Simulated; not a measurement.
Geometry relaxation, with input and output: C₃H₈Si (charge −1) (part 1 of 2)

- system: C₃H₈Si, charge −1, multiplicity 2
- method: wB97X-V/def2-SVP, UKS

The geometry comes from this level: PBE0-D4/def2-TZVP. Figures and captions count atoms from 1; the log counts them from 0 in places.

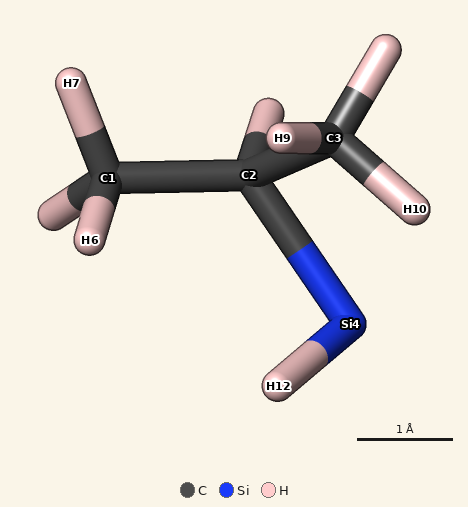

The starting structure (stick view, seen at a tilt; atoms are numbered from 1 in the order of the input).

### Key numbers

```csv
quantity,value
outcome,converged
total energy,−408.318030 hartree
basis functions,100
largest force,0.004 eV/Å
⟨S²⟩,0.755
SCF solution under orbital rotations,stable
hardware,"1 thread of Arm Neoverse V2, 24 GiB of memory available, shared host"
wall time,3.9 min
peak memory,0.45 GiB
```

### Input file
```yaml
crystal:
  periodic: [false, false, false]
  atoms:
    - {symbol: C, position_ang: [-0.253100, 0.907000, -1.062800]}
    - {symbol: C, position_ang: [0.097600, -0.436300, -0.460200]}
    - {symbol: C, position_ang: [0.789900, -0.357500, 0.904100]}
    - {symbol: Si, position_ang: [-1.169000, -1.505700, 0.467600]}
    - {symbol: H, position_ang: [-0.840100, 0.787500, -1.976500]}
    - {symbol: H, position_ang: [-0.850600, 1.498900, -0.364400]}
    - {symbol: H, position_ang: [0.640200, 1.486400, -1.322400]}
    - {symbol: H, position_ang: [0.694200, -1.034400, -1.150400]}
    - {symbol: H, position_ang: [0.750400, 0.645900, 1.325000]}
    - {symbol: H, position_ang: [0.284700, -1.010900, 1.698600]}
    - {symbol: H, position_ang: [1.807500, -0.747500, 0.908500]}
    - {symbol: H, position_ang: [-1.874800, -0.288600, 1.067000]}
basis:
  gaussian:
    orbitals: def2-SVP
total_charge: -1
magnetization:
  spin_polarized: true
  initial_magnetization: 1
hamiltonian:
  xc: {name: wB97X-V}
relax: {}
```

Command:
```bash
dft run run.yaml --threads 1 --pin off --max-ram 3480MiB --events-out events.jsonl --progress --plain --runs-dir runs
```

### Output
```
The last accepted step is kept in runs//last_step.txt (removed where the run ends without a failure and the disk answers)
Functional definition: wB97X-V
  name "wB97X-V"
  parameter omega = 0.3/bohr
  parameter cx = 0.167
  parameter cx1 = 0.603
  parameter cx2 = 1.194
  parameter css0 = 0.556
  parameter css1 = -0.257
  parameter cos0 = 1.219
  parameter cos1 = -1.850
  parameter b = 6.0
  parameter c = 0.01
  exchange = spin_sum(e_x_unif_sr(omega)*poly(b97_u_x, 1 - cx, cx1, cx2)) + cx*exact_x_sr(omega) + exact_x_lr(omega)
  correlation = spin_sum(e_c_pw_same_spin*poly(b97_u_same, css0, css1))
      + integral(e_c_pw_opposite_spin*poly(b97_u_opposite, cos0, cos1)) + vv10(b, c)
1114 factors; integrals over basis functions are off by at most 2.6e-4 eV
393 factors; integrals over basis functions are off by at most 3.5e-7 eV
mean field evaluation 1: about -11108.4703 eV, gradient 1.2e1 eV
mean field evaluation 2: about -11109.4112 eV, gradient 4.3e0 eV
mean field evaluation 4: about -11109.5368 eV, gradient 5.0e-1 eV
mean field evaluation 8: about -11109.5578 eV, gradient 9.4e-2 eV
mean field evaluation 16: about -11109.5581 eV, gradient 5.4e-4 eV
mean field -11109.55812690 eV, -408.2687308345 hartree, gradient 7.9e-5 eV, S^2 0.755062; 0 other end points of the search recorded, 0 dependent functions left out
the calculation of the forces begins
reference -11109.55812540 eV, -408.2687307795 hartree; 21, 20 occupied and 79, 80 virtual orbitals, 1114 factors
relax step   1: F+E_penalty+E_count = -11109.55812690 eV  Δ(F+E_penalty+E_count) = +0.000e0 eV  max|allowed force component| = 3.109e0 eV/Å  Δτ_max = 0.0000 Å  (33 SCF iters, accepted)
these checks for a lower state are left out or cut short: starts, cluster_reference, orbital_swaps, neighbouring_geometries, increment
1114 factors; integrals over basis functions are off by at most 2.9e-4 eV
393 factors; integrals over basis functions are off by at most 3.6e-7 eV
mean field -11110.27273255 eV, -408.2949921078 hartree, gradient 2.3e-5 eV, S^2 0.755118; 0 other end points of the search recorded, 0 dependent functions left out
[... from here on the field's lines of each further geometry are left out, up to the last ...]
relax step   2: F+E_penalty+E_count = -11110.27273255 eV  Δ(F+E_penalty+E_count) = -7.146e-1 eV  max|allowed force component| = 1.519e0 eV/Å  Δτ_max = 0.1974 Å  (35 SCF iters, accepted)
relax step   3: F+E_penalty+E_count = -11110.59031222 eV  Δ(F+E_penalty+E_count) = -3.176e-1 eV  max|allowed force component| = 4.416e-1 eV/Å  Δτ_max = 0.1950 Å  (35 SCF iters, accepted)
relax step   4: F+E_penalty+E_count = -11110.73837197 eV  Δ(F+E_penalty+E_count) = -1.481e-1 eV  max|allowed force component| = 2.391e-1 eV/Å  Δτ_max = 0.1912 Å  (37 SCF iters, accepted)
relax step   5: F+E_penalty+E_count = -11110.79320158 eV  Δ(F+E_penalty+E_count) = -5.483e-2 eV  max|allowed force component| = 3.898e-1 eV/Å  Δτ_max = 0.2000 Å  (36 SCF iters, accepted)
relax step   6: F+E_penalty+E_count = -11110.83156326 eV  Δ(F+E_penalty+E_count) = -3.836e-2 eV  max|allowed force component| = 5.882e-1 eV/Å  Δτ_max = 0.1999 Å  (36 SCF iters, accepted)
relax step   7: F+E_penalty+E_count = -11110.85918785 eV  Δ(F+E_penalty+E_count) = -2.762e-2 eV  max|allowed force component| = 6.234e-1 eV/Å  Δτ_max = 0.1947 Å  (35 SCF iters, accepted)
relax step   8: F+E_penalty+E_count = -11110.89753991 eV  Δ(F+E_penalty+E_count) = -3.835e-2 eV  max|allowed force component| = 2.624e-2 eV/Å  Δτ_max = 0.1094 Å  (36 SCF iters, accepted)
relax step   9: F+E_penalty+E_count = -11110.89506686 eV  Δ(F+E_penalty+E_count) = +2.473e-3 eV  max|allowed force component| = 1.548e-1 eV/Å  Δτ_max = 0.0857 Å  (31 SCF iters, rejected (line search))
relax step  10: F+E_penalty+E_count = -11110.89911403 eV  Δ(F+E_penalty+E_count) = -1.574e-3 eV  max|allowed force component| = 4.474e-2 eV/Å  Δτ_max = 0.0428 Å  (34 SCF iters, accepted)
relax step  11: F+E_penalty+E_count = -11110.89902935 eV  Δ(F+E_penalty+E_count) = +8.468e-5 eV  max|allowed force component| = 6.836e-2 eV/Å  Δτ_max = 0.0272 Å  (32 SCF iters, rejected (line search))
relax step  12: F+E_penalty+E_count = -11110.89954907 eV  Δ(F+E_penalty+E_count) = -4.350e-4 eV  max|allowed force component| = 5.436e-3 eV/Å  Δτ_max = 0.0135 Å  (31 SCF iters, accepted)
the calculation of the forces begins
reference -11110.89961324 eV, -408.3180295485 hartree; 21, 20 occupied and 79, 80 virtual orbitals, 1114 factors
relax step  13: F+E_penalty+E_count = -11110.89961486 eV  Δ(F+E_penalty+E_count) = -6.579e-5 eV  max|allowed force component| = 3.500e-3 eV/Å  Δτ_max = 0.0106 Å  (30 SCF iters, accepted)
```

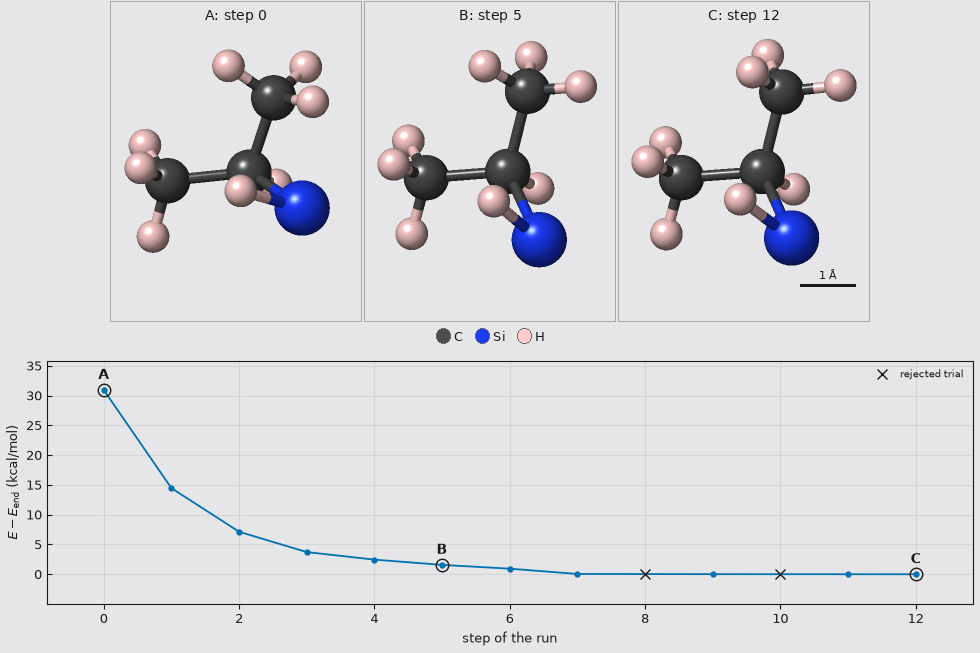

Frames of the relaxation (ball-and-stick view, seen at a tilt) above the curves, on which the letters mark them (the first geometry is step 0 here and step 1 in the log).

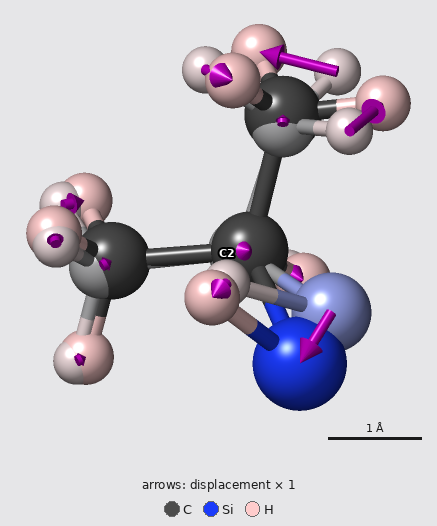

Start (faint) and end (solid) with the displacements as pink arrows, at true length (ball-and-stick view, seen at a tilt). The two geometries are laid on each other by the best rigid fit. The largest move after the best rigid fit is that of H11, 0.89 Å. Largest moves by element: H 0.89 Å, Si 0.67 Å, C 0.21 Å. Among the contacts that change: C2–Si4 1.900 → 1.999 Å, C3–H10 1.146 → 1.105 Å, Si4–H12 1.529 → 1.568 Å, C1–C2 1.513 → 1.534 Å. Among the angles that change: C3–C2–Si4 84.0° → 112.9°, C1–C2–Si4 122.7° → 112.9°, H10–C3–H11 101.8° → 107.8°. After 12 geometry steps the energy has fallen by 30.9 kcal/mol. Largest force component: 3.1 eV/Å at the start, 0.0035 eV/Å at the end. The line search rejected the trial steps at points 8, 10 (counted from 0) and went back. (Atoms are counted from 1 in the order of the input.)

```
1114 factors; integrals over basis functions are off by at most 4.3e-4 eV
393 factors; integrals over basis functions are off by at most 3.8e-7 eV
mean field -11110.89961486 eV, -408.3180296080 hartree, gradient 1.7e-5 eV, S^2 0.755019; 1 other end points of the search recorded, 0 dependent functions left out
the calculation of the forces begins
reference -11110.89961324 eV, -408.3180295485 hartree; 21, 20 occupied and 79, 80 virtual orbitals, 1114 factors
Total energy: -11110.89961324 eV, -408.3180295485 hartree
Atom 0 at    -0.155665     0.810943    -1.038316 Å, force    -0.000307    -0.003138     0.001442 eV/Å
Atom 1 at     0.002308    -0.515879    -0.285099 Å, force     0.000001     0.003500     0.000070 eV/Å
Atom 2 at     0.895281    -0.311365     0.945031 Å, force    -0.002058    -0.002006     0.001168 eV/Å
Atom 3 at    -1.748603    -1.371390     0.158263 Å, force     0.002150     0.002285     0.001333 eV/Å
Atom 4 at    -0.751436     0.683758    -1.959778 Å, force    -0.000399    -0.000501     0.000773 eV/Å
Atom 5 at    -0.691986     1.546360    -0.409032 Å, force     0.000701     0.000633    -0.000507 eV/Å
Atom 6 at     0.819694     1.266430    -1.324447 Å, force    -0.000067     0.000111    -0.000195 eV/Å
Atom 7 at     0.524527    -1.224765    -0.963153 Å, force    -0.000237     0.000349     0.000671 eV/Å
Atom 8 at     0.406873     0.376099     1.661577 Å, force     0.002704    -0.001227    -0.000533 eV/Å
Atom 9 at     1.068181    -1.261792     1.480980 Å, force    -0.000254     0.002693    -0.001954 eV/Å
Atom 10 at     1.889770     0.122360     0.692616 Å, force    -0.002513    -0.000920     0.000273 eV/Å
Atom 11 at    -2.182044    -0.175959     1.075457 Å, force     0.000280    -0.001780    -0.002540 eV/Å
Dipole moment:     1.007298     0.667155    -0.156297 e Å
```

### Trajectory as extended XYZ (Å, eV, eV/Å), 13 frames, from step=1 to step=13
```
12
Properties=species:S:1:pos:R:3:forces:R:3 step=1 energy=-11109.55813
C    -0.2531    0.9070   -1.0628    0.0886  -0.2913   0.0714
C     0.0976   -0.4363   -0.4602    0.2645  -0.0743   0.9722
C     0.7899   -0.3575    0.9041    1.0085   0.4635   0.8080
Si   -1.1690   -1.5057    0.4676   -3.1095  -2.1050  -1.1285
H    -0.8401    0.7875   -1.9765   -0.2734  -0.0431  -0.3414
H    -0.8506    1.4989   -0.3644   -0.2359   0.1893   0.2429
H     0.6402    1.4864   -1.3224    0.3972   0.3701  -0.1495
H     0.6942   -1.0344   -1.1504    0.2606  -0.1962  -0.3303
H     0.7504    0.6459    1.3250    0.2880   0.7430   0.1426
H     0.2847   -1.0109    1.6986    0.5227   0.5592  -0.5517
H     1.8075   -0.7475    0.9085    0.8434   0.0588  -0.0606
H    -1.8748   -0.2886    1.0670   -0.0547   0.3260   0.3250
12
Properties=species:S:1:pos:R:3:forces:R:3 step=2 energy=-11110.27273
C    -0.2478    0.8904   -1.0461   -0.0619  -0.0845  -0.0366
C     0.0831   -0.4585   -0.4158    0.2237  -0.0305   0.3524
C     0.8344   -0.3288    0.9175    0.3037  -0.2063   0.6134
Si   -1.3239   -1.5630    0.3594   -1.5190  -0.5467  -0.7475
H    -0.8395    0.7747   -1.9686   -0.0824  -0.0512  -0.0868
H    -0.8529    1.4968   -0.3542   -0.0899   0.0683   0.0945
H     0.6504    1.4820   -1.3119    0.1444   0.0730  -0.0135
H     0.6870   -1.0432   -1.1287    0.1017  -0.1086  -0.1004
H     0.8021    0.6927    1.3256    0.2034   0.2563  -0.0037
H     0.3127   -0.9815    1.6771    0.5159   0.4554  -0.1104
H     1.8666   -0.7158    0.9028    0.3488   0.2374  -0.1049
H    -1.8954   -0.3011    1.0771   -0.0884  -0.0627   0.1435
```
